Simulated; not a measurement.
Molecular dynamics of GaPt16 (part 1 of 5)

System: GaPt16 (slab, 17 atoms in the cell).
Method: DFT PBE, scalar-relativistic, plane waves, PAW, no spin polarisation.

The input holds or restrains some coordinates. It belongs to a series of runs on one base structure; here: dynamics from the start. Figures and captions count atoms from 1; the log counts them from 0 in places.

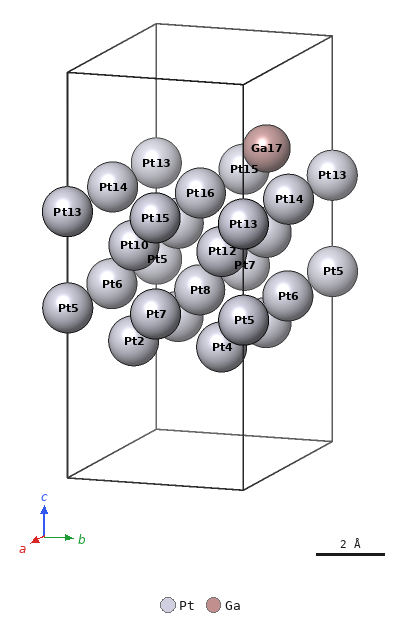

Figure 1. The input geometry (spheres-only view of the cell of the calculation, with the vacuum cut short, seen slightly off an axis; atoms are numbered from 1 in the order of the input).

## The input
```yaml
accuracy: low
crystal:
  lattice:
    - [7.84, 0.0, 0.0]
    - [0.0, 5.543717, 0.0]
    - [0.0, 0.0, 16.157788]
  atoms:
    - { symbol: Pt, position: [0.25, 0.25, 0.0618897] }
    - { symbol: Pt, position: [0.75, 0.25, 0.0618897] }
    - { symbol: Pt, position: [0.25, 0.75, 0.0618897] }
    - { symbol: Pt, position: [0.75, 0.75, 0.0618897] }
    - { symbol: Pt, position: [-0.00158701, 0.00066338, 0.14041492] }
    - { symbol: Pt, position: [0.50186813, 0.00069827, 0.14056214] }
    - { symbol: Pt, position: [-0.00167419, 0.49987349, 0.1404551] }
    - { symbol: Pt, position: [0.50182496, 0.49994411, 0.14052669] }
    - { symbol: Pt, position: [0.25030433, 0.25093702, 0.23644446] }
    - { symbol: Pt, position: [0.750476, 0.25148681, 0.2409074] }
    - { symbol: Pt, position: [0.25036711, 0.75072686, 0.2309301] }
    - { symbol: Pt, position: [0.75030762, 0.75136354, 0.24079327] }
    - { symbol: Pt, position: [0.00432171, 0.00197071, 0.32122896] }
    - { symbol: Pt, position: [0.49632682, 0.00229229, 0.32117174] }
    - { symbol: Pt, position: [0.00467603, 0.50085607, 0.32119764] }
    - { symbol: Pt, position: [0.49613858, 0.50092152, 0.32130535] }
    - { symbol: Ga, position: [0.25054044, 0.75306195, 0.38819048] }
basis:
  ecutwfc: 420.0
kpoints:
  mp_grid: { grid: [2, 3, 1] }
hamiltonian:
  xc: pbe
scf:
  occupations: { method: fermi_dirac, width: 0.1 }
  lower_state_search: "off"
md:
  timestep: 4.5
  n_steps: 100
  ensemble: nve
  temperature: 600.0
  initial_velocities: maxwell_boltzmann
  seed: 680596
  constraints: [{ sites: [0, 1, 2, 3] }]
```

Hardware: 4 threads of Arm Neoverse V1, 24 GiB of memory available, shared host.

Launched with:
```bash
dft run input.yaml --threads 4 --pin off --max-ram 10240MiB --backend cpu --events-out ev --progress --plain --runs-dir out
```

## Log
```
Warning: md: disabling space-group detection — thermal motion breaks the input geometry's symmetry, so no spatial operation reduces the k-mesh or symmetrises the density; time reversal is kept, so that k and −k are solved as one point where they differ and the mesh holds both, and exact exchange and, on two spinor components, a DFT+U term hold to it where the run has them: on two components no moment then forms, and a state that bears one, which a typed moment (crystal.atoms[].spin; refused beside efield: under a hybrid functional) reaches, can lie lower, under hf by electronvolts; crystal.symmetry.detect: false (a key that needs symmetry detection or time reversal refuses this as the deck is read) with time_reversal: false beside it drops time reversal too
Engine: dft, aarch64-unknown-linux-gnu
Pseudopotentials: kind: paw
Pseudopotential: Pt, paw, valence charge 18, recommended cutoff 420 eV (normal), Pt.paw
Pseudopotential: Ga, paw, valence charge 13, recommended cutoff 420 eV (normal), Ga.paw
Functional definition: PBE
  parameter kappa = 0.804
  parameter beta = 0.06672455060314922
  exchange = pbe_x(kappa = kappa, mu = beta*pi^2/3)
  correlation = pbe_c(beta = beta)
Crystal: 17 atoms, lattice volume = 702.262 Å³
Basis set: ecut = 420 eV, 13711 PW (Γ), exchange–correlation on 108×80×240 points (8 copies of the dense FFT grid, shifted against one another)
Bands: 181, of which v1, the nominal top of the filled ones, is band 151 counted from 1 (150 counted from 0)
Symmetry: 1 space group operations
k-points: 4 of 6 (time reversal used)
Non-local potential: Pt, projectors of the file, l = 0: 3, l = 1: 2, l = 2: 2, l = 3: 1
Non-local potential: Ga, projectors of the file, l = 0: 2, l = 1: 2, l = 2: 3, l = 3: 1
PAW form: soft (Blöchl's): semilocal exchange-correlation on the pseudo side does not see the compensation charge
PAW one-centre angular grid: Pt, 590 points (default); XC on 64 Gauss nodes
PAW one-centre angular grid: Ga, 590 points (default); XC on 64 Gauss nodes
Initial density: superposition of atomic densities (neutral atoms: chi_scale 0, normalization atom), corrected by the library's trained network
Initial wavefunctions: pseudopotential atomic-orbital guess
Functional: x = pbe(κ = 0.804, μ = 0.2195149727645171), c = pbe(β = 0.06672455060314922)
SCF iter   1: F=—  HF=-204143.774559 eV  |F-HF|=—  |Δ(HF+E_count)|=         —  Δρ=6.86e-3  dr2=6.89e-1  ethr=1.77e-3  ⟨swp⟩=7.8  Hψ=2895  notcnv=0  defer=29
preconditioner: auto → LDOS  [metal: Δε(μ)=0.060 eV  Ē_g=7.394 eV  σ=0.100 eV  W_gap=0.15  n_scr=144 (ndim 8)  ℏωp=18.4 eV  f_vac=0.537  D(μ)=23.04/eV (n_scr^D=174)  β→1.0]
SCF iter   2: F=—  HF=-204143.767557 eV  |F-HF|=—  |Δ(HF+E_count)|=   7.00e-3  Δρ=2.95e-3  dr2=9.88e-2  ethr=2.29e-4  ⟨swp⟩=2.2  Hψ=1152  notcnv=0  defer=45
SCF iter   3: F=—  HF=-204143.761164 eV  |F-HF|=—  |Δ(HF+E_count)|=   6.39e-3  Δρ=1.66e-3  dr2=8.90e-2  ethr=3.28e-5  ⟨swp⟩=3.0  Hψ=1653  notcnv=0  defer=45
SCF iter   4: F=—  HF=-204143.748041 eV  |F-HF|=—  |Δ(HF+E_count)|=   1.31e-2  Δρ=5.25e-4  dr2=3.88e-3  ethr=2.96e-5  ⟨swp⟩=2.0  Hψ=1016  notcnv=0  defer=45
SCF iter   5: F=—  HF=-204143.747825 eV  |F-HF|=—  |Δ(HF+E_count)|=   2.16e-4  Δρ=1.68e-4  dr2=6.08e-4  ethr=1.29e-6  ⟨swp⟩=2.0  Hψ=1002  notcnv=0  defer=45
SCF iter   6: F=—  HF=-204143.747804 eV  |F-HF|=—  |Δ(HF+E_count)|=   2.07e-5  Δρ=5.65e-5  dr2=5.65e-5  ethr=2.02e-7  ⟨swp⟩=2.0  Hψ=999  notcnv=0  defer=45
SCF iter   7: F=—  HF=-204143.747824 eV  |F-HF|=—  |Δ(HF+E_count)|=   1.95e-5  Δρ=2.66e-5  dr2=1.02e-5  ethr=1.88e-8  ⟨swp⟩=2.0  Hψ=1043  notcnv=0  defer=45
SCF iter   8: F=—  HF=-204143.747938 eV  |F-HF|=—  |Δ(HF+E_count)|=   1.14e-4  Δρ=1.06e-5  dr2=2.24e-6  ethr=3.39e-9  ⟨swp⟩=2.0  Hψ=1045  notcnv=0  defer=44
SCF iter   9: F=—  HF=-204143.747938 eV  |F-HF|=—  |Δ(HF+E_count)|=   5.14e-8  Δρ=3.92e-6  dr2=2.46e-7  ethr=7.45e-10  ⟨swp⟩=2.0  Hψ=1005  notcnv=0  defer=44
SCF iter  10: F=—  HF=-204143.747938 eV  |F-HF|=—  |Δ(HF+E_count)|=   2.73e-8  Δρ=2.04e-6  dr2=5.10e-8  ethr=8.16e-11  ⟨swp⟩=2.0  Hψ=998  notcnv=0  defer=44
SCF iter  11: F=-204143.747938 eV  HF=-204143.747938 eV  |F-HF|=6.20e-9  |Δ(HF+E_count)|=   7.57e-9  Δρ=8.72e-7  dr2=8.77e-9  ethr=5.65e-12  ⟨swp⟩=5.0  Hψ=2559  notcnv=0
SCF 1 converged in 11 iterations: F = -204143.747938 eV  dr2 = 8.77e-9
  greatest PAW one-centre occupation: 1.000 electrons in one spin orbital (limit 2), on the Pt atom at site 10 (counted from 0), in its partial waves of l = 0
md step     0: t =     0.00 fs  T =   600.0 K  F+E_penalty+E_count = -204143.74793765 eV  E_kin = 1.008228 eV  conserved = -204142.73970966 eV  (11 SCF iters)
Initial density: handed on by an earlier stage of this run
Initial wavefunctions: those handed on with the density
iter 1 solved again at ethr=2.34e-6 eV; its pass at ethr=3.10e-3 eV (dr2=7.05e-3 eV) is discarded
SCF iter   1: F=—  HF=-204143.737287 eV  |F-HF|=—  |Δ(HF+E_count)|=         —  Δρ=1.30e-3  dr2=6.23e-3  ethr=2.34e-6  ⟨swp⟩=2.8  Hψ=3736  notcnv=0
preconditioner: auto → LDOS  [metal: Δε(μ)=0.018 eV  Ē_g=7.398 eV  σ=0.100 eV  W_gap=0.05  n_scr=144 (ndim 8)  ℏωp=18.4 eV  f_vac=0.537  D(μ)=23.88/eV (n_scr^D=178)  β→1.0]
SCF iter   2: F=—  HF=-204143.737009 eV  |F-HF|=—  |Δ(HF+E_count)|=   2.78e-4  Δρ=4.26e-4  dr2=1.51e-3  ethr=2.07e-6  ⟨swp⟩=2.0  Hψ=1068  notcnv=0
SCF iter   3: F=—  HF=-204143.736690 eV  |F-HF|=—  |Δ(HF+E_count)|=   3.18e-4  Δρ=1.79e-4  dr2=4.72e-4  ethr=5.00e-7  ⟨swp⟩=2.0  Hψ=1200  notcnv=0
SCF iter   4: F=—  HF=-204143.736599 eV  |F-HF|=—  |Δ(HF+E_count)|=   9.14e-5  Δρ=6.55e-5  dr2=4.29e-5  ethr=1.57e-7  ⟨swp⟩=2.2  Hψ=1054  notcnv=0
SCF iter   5: F=—  HF=-204143.736592 eV  |F-HF|=—  |Δ(HF+E_count)|=   6.68e-6  Δρ=2.19e-5  dr2=7.69e-6  ethr=1.43e-8  ⟨swp⟩=2.0  Hψ=1077  notcnv=0
SCF iter   6: F=—  HF=-204143.736708 eV  |F-HF|=—  |Δ(HF+E_count)|=   1.15e-4  Δρ=8.73e-6  dr2=1.17e-6  ethr=2.56e-9  ⟨swp⟩=2.5  Hψ=1230  notcnv=0
SCF iter   7: F=—  HF=-204143.736708 eV  |F-HF|=—  |Δ(HF+E_count)|=   8.24e-9  Δρ=3.68e-6  dr2=1.64e-7  ethr=3.88e-10  ⟨swp⟩=2.0  Hψ=1000  notcnv=0
SCF iter   8: F=—  HF=-204143.736708 eV  |F-HF|=—  |Δ(HF+E_count)|=   1.08e-8  Δρ=1.34e-6  dr2=2.57e-8  ethr=5.43e-11  ⟨swp⟩=2.0  Hψ=1008  notcnv=0
SCF iter   9: F=-204143.736708 eV  HF=-204143.736708 eV  |F-HF|=3.26e-9  |Δ(HF+E_count)|=   3.41e-9  Δρ=6.03e-7  dr2=5.27e-9  ethr=5.65e-12  ⟨swp⟩=4.0  Hψ=2284  notcnv=0
SCF 2 converged in 9 iterations: F = -204143.736708 eV  dr2 = 5.27e-9
md step     1: t =     4.50 fs  T =   593.4 K  F+E_penalty+E_count = -204143.73670779 eV  E_kin = 0.997069 eV  conserved = -204142.73963884 eV  (9 SCF iters)
[... from here on the SCF iterations and repeated set-up lines of each step are left out, up to the last step ...]
md step     2: t =     9.00 fs  T =   573.5 K  F+E_penalty+E_count = -204143.70323612 eV  E_kin = 0.963740 eV  conserved = -204142.73949649 eV  (9 SCF iters)
md step     3: t =    13.50 fs  T =   541.8 K  F+E_penalty+E_count = -204143.64970851 eV  E_kin = 0.910419 eV  conserved = -204142.73928959 eV  (9 SCF iters)
md step     4: t =    18.00 fs  T =   500.1 K  F+E_penalty+E_count = -204143.57937094 eV  E_kin = 0.840343 eV  conserved = -204142.73902833 eV  (9 SCF iters)
md step     5: t =    22.50 fs  T =   450.9 K  F+E_penalty+E_count = -204143.49635790 eV  E_kin = 0.757631 eV  conserved = -204142.73872651 eV  (5 SCF iters)
md step     6: t =    27.00 fs  T =   397.0 K  F+E_penalty+E_count = -204143.40546081 eV  E_kin = 0.667059 eV  conserved = -204142.73840186 eV  (4 SCF iters)
md step     7: t =    31.50 fs  T =   341.4 K  F+E_penalty+E_count = -204143.31183991 eV  E_kin = 0.573765 eV  conserved = -204142.73807477 eV  (3 SCF iters)
md step     8: t =    36.00 fs  T =   287.4 K  F+E_penalty+E_count = -204143.22069251 eV  E_kin = 0.482925 eV  conserved = -204142.73776723 eV  (3 SCF iters)
md step     9: t =    40.50 fs  T =   237.7 K  F+E_penalty+E_count = -204143.13690097 eV  E_kin = 0.399400 eV  conserved = -204142.73750098 eV  (3 SCF iters)
md step    10: t =    45.00 fs  T =   194.8 K  F+E_penalty+E_count = -204143.06469193 eV  E_kin = 0.327398 eV  conserved = -204142.73729440 eV  (8 SCF iters)
md step    11: t =    49.50 fs  T =   160.8 K  F+E_penalty+E_count = -204143.00734222 eV  E_kin = 0.270181 eV  conserved = -204142.73716107 eV  (4 SCF iters)
md step    12: t =    54.00 fs  T =   136.8 K  F+E_penalty+E_count = -204142.96696543 eV  E_kin = 0.229858 eV  conserved = -204142.73710791 eV  (4 SCF iters)
md step    13: t =    58.50 fs  T =   123.3 K  F+E_penalty+E_count = -204142.94440416 eV  E_kin = 0.207270 eV  conserved = -204142.73713412 eV  (3 SCF iters)
md step    14: t =    63.00 fs  T =   120.2 K  F+E_penalty+E_count = -204142.93923940 eV  E_kin = 0.202007 eV  conserved = -204142.73723195 eV  (3 SCF iters)
md step    15: t =    67.50 fs  T =   126.5 K  F+E_penalty+E_count = -204142.94991258 eV  E_kin = 0.212525 eV  conserved = -204142.73738756 eV  (3 SCF iters)
md step    16: t =    72.00 fs  T =   140.7 K  F+E_penalty+E_count = -204142.97393927 eV  E_kin = 0.236356 eV  conserved = -204142.73758334 eV  (3 SCF iters)
md step    17: t =    76.50 fs  T =   160.9 K  F+E_penalty+E_count = -204143.00818404 eV  E_kin = 0.270384 eV  conserved = -204142.73780039 eV  (4 SCF iters)
md step    18: t =    81.00 fs  T =   185.2 K  F+E_penalty+E_count = -204143.04916052 eV  E_kin = 0.311140 eV  conserved = -204142.73802043 eV  (3 SCF iters)
md step    19: t =    85.50 fs  T =   211.3 K  F+E_penalty+E_count = -204143.09332419 eV  E_kin = 0.355097 eV  conserved = -204142.73822729 eV  (4 SCF iters)
md step    20: t =    90.00 fs  T =   237.4 K  F+E_penalty+E_count = -204143.13733196 eV  E_kin = 0.398924 eV  conserved = -204142.73840755 eV  (8 SCF iters)
md step    21: t =    94.50 fs  T =   261.7 K  F+E_penalty+E_count = -204143.17825356 eV  E_kin = 0.439701 eV  conserved = -204142.73855215 eV  (4 SCF iters)
md step    22: t =    99.00 fs  T =   282.7 K  F+E_penalty+E_count = -204143.21372823 eV  E_kin = 0.475073 eV  conserved = -204142.73865524 eV  (4 SCF iters)
md step    23: t =   103.50 fs  T =   299.5 K  F+E_penalty+E_count = -204143.24206814 eV  E_kin = 0.503355 eV  conserved = -204142.73871329 eV  (3 SCF iters)
md step    24: t =   108.00 fs  T =   311.6 K  F+E_penalty+E_count = -204143.26231118 eV  E_kin = 0.523585 eV  conserved = -204142.73872608 eV  (4 SCF iters)
md step    25: t =   112.50 fs  T =   318.7 K  F+E_penalty+E_count = -204143.27422667 eV  E_kin = 0.535531 eV  conserved = -204142.73869582 eV  (3 SCF iters)
md step    26: t =   117.00 fs  T =   321.1 K  F+E_penalty+E_count = -204143.27827562 eV  E_kin = 0.539648 eV  conserved = -204142.73862750 eV  (3 SCF iters)
md step    27: t =   121.50 fs  T =   319.6 K  F+E_penalty+E_count = -204143.27552561 eV  E_kin = 0.536996 eV  conserved = -204142.73852936 eV  (3 SCF iters)
md step    28: t =   126.00 fs  T =   314.9 K  F+E_penalty+E_count = -204143.26752141 eV  E_kin = 0.529110 eV  conserved = -204142.73841176 eV  (4 SCF iters)
md step    29: t =   130.50 fs  T =   308.2 K  F+E_penalty+E_count = -204143.25611603 eV  E_kin = 0.517829 eV  conserved = -204142.73828682 eV  (3 SCF iters)
md step    30: t =   135.00 fs  T =   300.6 K  F+E_penalty+E_count = -204143.24327260 eV  E_kin = 0.505105 eV  conserved = -204142.73816779 eV  (8 SCF iters)
md step    31: t =   139.50 fs  T =   293.3 K  F+E_penalty+E_count = -204143.23085481 eV  E_kin = 0.492787 eV  conserved = -204142.73806759 eV  (4 SCF iters)
md step    32: t =   144.00 fs  T =   287.1 K  F+E_penalty+E_count = -204143.22042831 eV  E_kin = 0.482431 eV  conserved = -204142.73799685 eV  (4 SCF iters)
md step    33: t =   148.50 fs  T =   282.8 K  F+E_penalty+E_count = -204143.21309810 eV  E_kin = 0.475136 eV  conserved = -204142.73796237 eV  (4 SCF iters)
md step    34: t =   153.00 fs  T =   280.6 K  F+E_penalty+E_count = -204143.20940410 eV  E_kin = 0.471438 eV  conserved = -204142.73796599 eV  (3 SCF iters)
md step    35: t =   157.50 fs  T =   280.5 K  F+E_penalty+E_count = -204143.20929011 eV  E_kin = 0.471285 eV  conserved = -204142.73800466 eV  (3 SCF iters)
md step    36: t =   162.00 fs  T =   282.1 K  F+E_penalty+E_count = -204143.21215011 eV  E_kin = 0.474079 eV  conserved = -204142.73807102 eV  (3 SCF iters)
md step    37: t =   166.50 fs  T =   284.9 K  F+E_penalty+E_count = -204143.21694519 eV  E_kin = 0.478791 eV  conserved = -204142.73815448 eV  (4 SCF iters)
md step    38: t =   171.00 fs  T =   288.1 K  F+E_penalty+E_count = -204143.22237301 eV  E_kin = 0.484131 eV  conserved = -204142.73824242 eV  (3 SCF iters)
md step    39: t =   175.50 fs  T =   290.9 K  F+E_penalty+E_count = -204143.22706513 eV  E_kin = 0.488744 eV  conserved = -204142.73832157 eV  (3 SCF iters)
md step    40: t =   180.00 fs  T =   292.4 K  F+E_penalty+E_count = -204143.22978418 eV  E_kin = 0.491403 eV  conserved = -204142.73838083 eV  (8 SCF iters)
md step    41: t =   184.50 fs  T =   292.3 K  F+E_penalty+E_count = -204143.22959474 eV  E_kin = 0.491182 eV  conserved = -204142.73841311 eV  (4 SCF iters)
md step    42: t =   189.00 fs  T =   290.2 K  F+E_penalty+E_count = -204143.22598686 eV  E_kin = 0.487572 eV  conserved = -204142.73841456 eV  (4 SCF iters)
md step    43: t =   193.50 fs  T =   286.0 K  F+E_penalty+E_count = -204143.21893831 eV  E_kin = 0.480553 eV  conserved = -204142.73838529 eV  (3 SCF iters)
md step    44: t =   198.00 fs  T =   280.0 K  F+E_penalty+E_count = -204143.20891143 eV  E_kin = 0.470582 eV  conserved = -204142.73832979 eV  (4 SCF iters)
md step    45: t =   202.50 fs  T =   272.9 K  F+E_penalty+E_count = -204143.19678868 eV  E_kin = 0.458533 eV  conserved = -204142.73825552 eV  (3 SCF iters)
md step    46: t =   207.00 fs  T =   265.2 K  F+E_penalty+E_count = -204143.18375918 eV  E_kin = 0.445587 eV  conserved = -204142.73817171 eV  (3 SCF iters)
md step    47: t =   211.50 fs  T =   257.7 K  F+E_penalty+E_count = -204143.17117441 eV  E_kin = 0.433086 eV  conserved = -204142.73808828 eV  (3 SCF iters)
md step    48: t =   216.00 fs  T =   251.4 K  F+E_penalty+E_count = -204143.16039383 eV  E_kin = 0.422380 eV  conserved = -204142.73801419 eV  (4 SCF iters)
md step    49: t =   220.50 fs  T =   246.8 K  F+E_penalty+E_count = -204143.15264105 eV  E_kin = 0.414684 eV  conserved = -204142.73795664 eV  (3 SCF iters)
md step    50: t =   225.00 fs  T =   244.6 K  F+E_penalty+E_count = -204143.14888641 eV  E_kin = 0.410966 eV  conserved = -204142.73792006 eV  (8 SCF iters)
md step    51: t =   229.50 fs  T =   245.1 K  F+E_penalty+E_count = -204143.14976681 eV  E_kin = 0.411860 eV  conserved = -204142.73790686 eV  (4 SCF iters)
md step    52: t =   234.00 fs  T =   248.5 K  F+E_penalty+E_count = -204143.15554521 eV  E_kin = 0.417628 eV  conserved = -204142.73791722 eV  (4 SCF iters)
md step    53: t =   238.50 fs  T =   254.8 K  F+E_penalty+E_count = -204143.16610692 eV  E_kin = 0.428158 eV  conserved = -204142.73794885 eV  (4 SCF iters)
md step    54: t =   243.00 fs  T =   263.6 K  F+E_penalty+E_count = -204143.18098504 eV  E_kin = 0.442986 eV  conserved = -204142.73799860 eV  (4 SCF iters)
md step    55: t =   247.50 fs  T =   274.5 K  F+E_penalty+E_count = -204143.19940572 eV  E_kin = 0.461343 eV  conserved = -204142.73806269 eV  (3 SCF iters)
md step    56: t =   252.00 fs  T =   287.0 K  F+E_penalty+E_count = -204143.22034519 eV  E_kin = 0.482208 eV  conserved = -204142.73813720 eV  (3 SCF iters)
md step    57: t =   256.50 fs  T =   300.2 K  F+E_penalty+E_count = -204143.24259322 eV  E_kin = 0.504375 eV  conserved = -204142.73821830 eV  (3 SCF iters)
md step    58: t =   261.00 fs  T =   313.3 K  F+E_penalty+E_count = -204143.26482095 eV  E_kin = 0.526519 eV  conserved = -204142.73830169 eV  (4 SCF iters)
md step    59: t =   265.50 fs  T =   325.7 K  F+E_penalty+E_count = -204143.28565408 eV  E_kin = 0.547272 eV  conserved = -204142.73838244 eV  (3 SCF iters)
md step    60: t =   270.00 fs  T =   336.4 K  F+E_penalty+E_count = -204143.30375399 eV  E_kin = 0.565299 eV  conserved = -204142.73845492 eV  (8 SCF iters)
```

Cost: the PBE dynamics run behind this (17 atoms in its input) took 22 min on 4 threads of Arm Neoverse V1. The machine was shared, and the program was a development build.
